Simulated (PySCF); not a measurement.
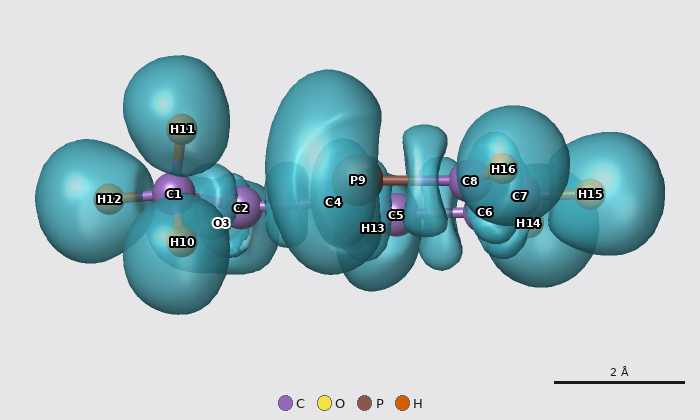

The picture shows: C$_{7}$H$_{7}$OP. Isosurface of the ELF at 0.75 (cyan), seen from one side. Only the valence region is drawn (cores and ρ < 0.01 e/Å³ removed).

Geometry: GFN2-xTB.

Computed with PBE0/pcSseg-1, SCF density, gas phase, non-relativistic (PySCF 2.14.0).

```xyz
16

C    -2.7025    0.5345    0.5659
C    -1.7926   -0.4237   -0.1586
O    -2.2177   -1.3730   -0.7791
C    -0.3369   -0.1403   -0.0713
C     0.5163   -1.0151   -0.7362
C     1.8922   -0.9027   -0.7612
C     2.5670    0.1204   -0.1089
C     1.9284    1.1044    0.6147
P     0.2155    1.2470    0.8409
H    -2.4597    0.5459    1.6268
H    -2.5673    1.5411    0.1745
H    -3.7368    0.2280    0.4324
H     0.0432   -1.8338   -1.2641
H     2.4642   -1.6375   -1.3085
H     3.6476    0.1462   -0.1718
H     2.5316    1.8675    1.0929
```

What do the ELF domains correspond to?

Answer. The surface consists of six regions between bonded C–C atoms (shared pairs), two regions between bonded C–P atoms (shared pairs), seven regions around hydrogen nuclei, one region on O in which the atom's valence shell and bonds are merged and one lobe on P, pointing away from the bonds (lone pairs).

Values along some short contacts:
C–O (1.21 Å): the ELF peaks at about 0.85 between the atoms (a short, multiple covalent bond). C–C (1.38 Å): the ELF peaks at about 0.95 between the atoms, as expected for localised, covalent bonding.

Run time: the PBE0/pcSseg-1 NMR shielding run behind this (16 atoms in its input) needed 1.8 min on one thread (processor not recorded).
